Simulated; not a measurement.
# States layer by layer in Sr/Re(0001)

The density of states of Sr/Re(0001), projected onto the atoms of each layer (r²SCAN, 6 × 6 k-points in the plane). Symbols along the top name the layers, the dashed line is the Fermi level. The brightest or darkest 1 % of values share one colour.

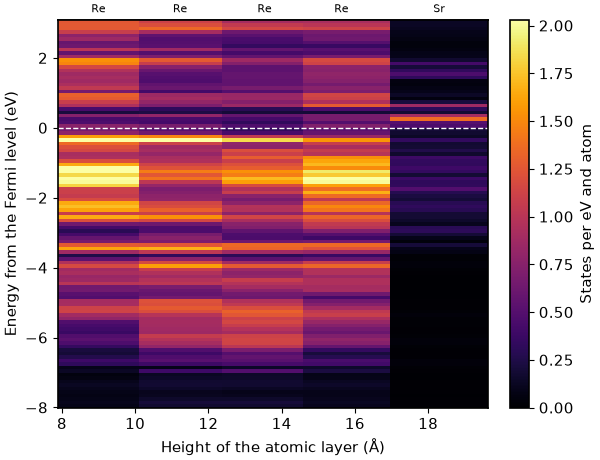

Within 1 eV of the Fermi level the Re layer at 9.0 Å has the most states, 1.00 per eV and atom, and the Sr layer at 18.3 Å (one atom a cell, where full layers have four) the fewest, 0.37. There is one Sr atom to 26.4 Å² of surface. Sr sits on the upper face alone, in hcp hollows; whether it would rather sit elsewhere isn't told here. The lower face is bare. Only some of the empty bands were computed, so the map stops below the last of them and may lack states near its top. Spin–orbit coupling is left out.

Cost of the run (relaxation of atoms and DOS, r2SCAN, SrRe16, 17 atoms, k-mesh 6×6×1, cutoff 500 eV): 3.2 min of wall time on 8 threads of Arm Neoverse V2, shared host.
